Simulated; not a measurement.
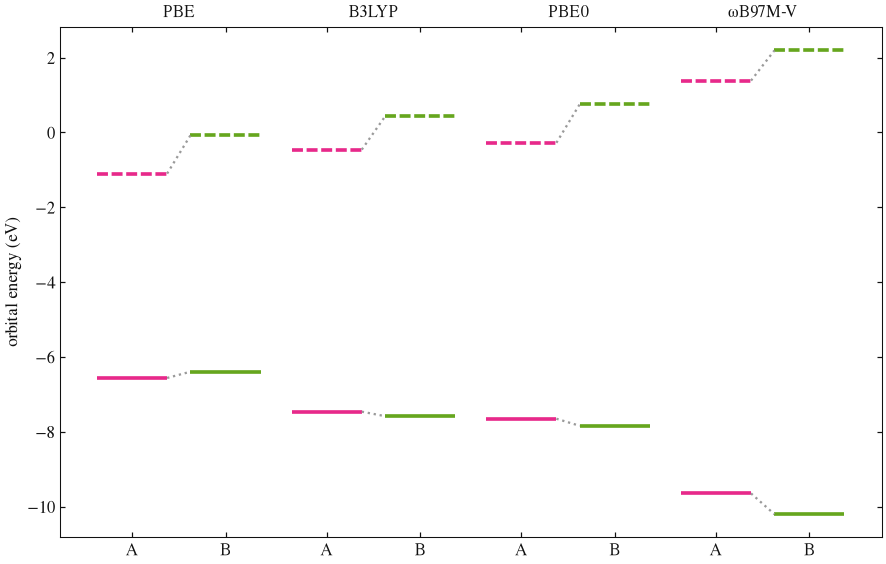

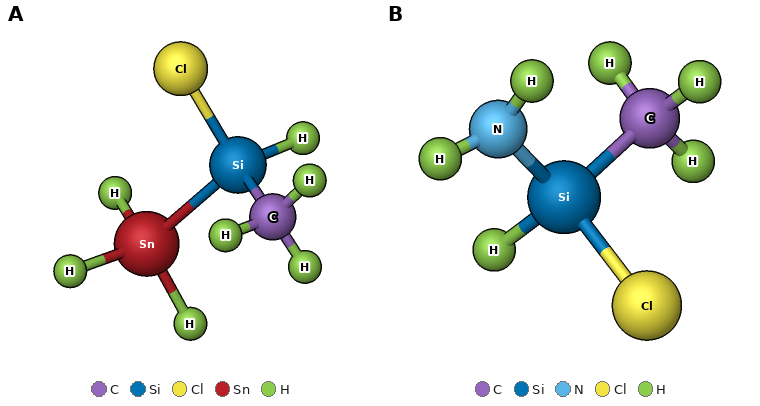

One change: A, CH₇ClSiSn (SMILES C[Si@H](Cl)[SnH3]), becomes B, CH₆ClNSi (SMILES C[Si@H](N)Cl). SnH₃ on Si is replaced by NH₂. HOMO (solid) and LUMO (dashed) computed in def2-TZVPP at PBE0-D4/def2-TZVP geometries, both minima by their frequencies, gas phase. Empty levels above zero depend strongly on the basis.

> What does the change do to HOMO and LUMO?

PBE: the HOMO rises by 0.17 eV, the LUMO rises by 1.03 eV, and the separation goes from 5.46 to 6.32 eV. B3LYP: the HOMO falls by 0.12 eV, the LUMO rises by 0.89 eV, and the separation goes from 7.00 to 8.01 eV. PBE0: the HOMO falls by 0.19 eV, the LUMO rises by 1.03 eV, and the separation goes from 7.38 to 8.60 eV. ωB97M-V: the HOMO falls by 0.56 eV, the LUMO rises by 0.81 eV, and the separation goes from 11.03 to 12.40 eV.

> Do the functionals agree on the effect?

Not on every direction; the HOMO shift lies between −0.56 and 0.17 eV and the LUMO shift between 0.81 and 1.03 eV, while the separations themselves differ by up to 6.1 eV between functionals.

Caveats: core potentials past krypton; spin-orbit coupling is left out, and with Sn it can shift these values.
